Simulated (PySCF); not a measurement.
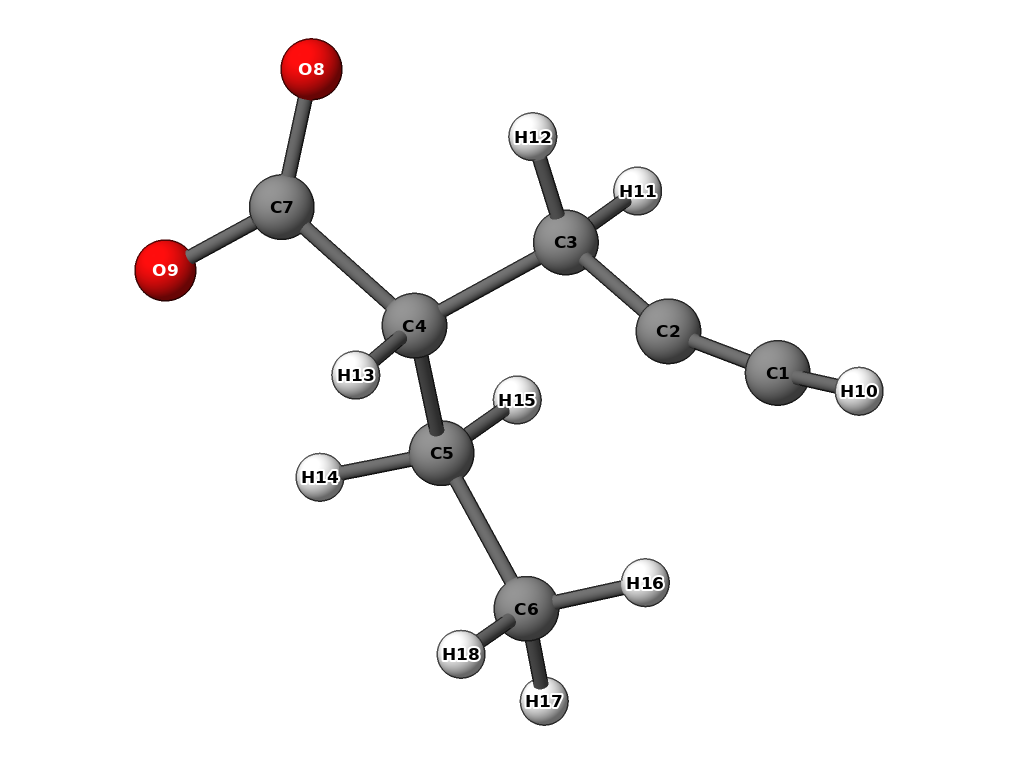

The questions are on isotropic NMR shieldings of the C atoms. State: charge −1, singlet. Geometry: a frame of a GFN2-xTB molecular-dynamics simulation, not a minimum. Properties computed with GIAO PBE0/pcSseg-1 NMR shielding, non-relativistic, gas phase (PySCF 2.14.0).

Which C atom is the most shielded (lowest chemical shift)?

Answer. C6 (168.9 ppm).

Which C atom is the least shielded (highest chemical shift)?

Answer. C7 (20.6 ppm).

How wide is the range of C shifts?

Answer. 148.3 ppm.

Give the isotropic NMR shieldings of the C atoms atom by atom.

```
atom  σ (ppm)
  C1    115.6
  C2     78.4
  C3    160.1
  C4    133.3
  C5    145.1
  C6    168.9
  C7     20.6
```

Run time: the PBE0/pcSseg-1 NMR shielding run behind this (18 atoms in its input) took 77 s (wall time) on one thread (processor not recorded).
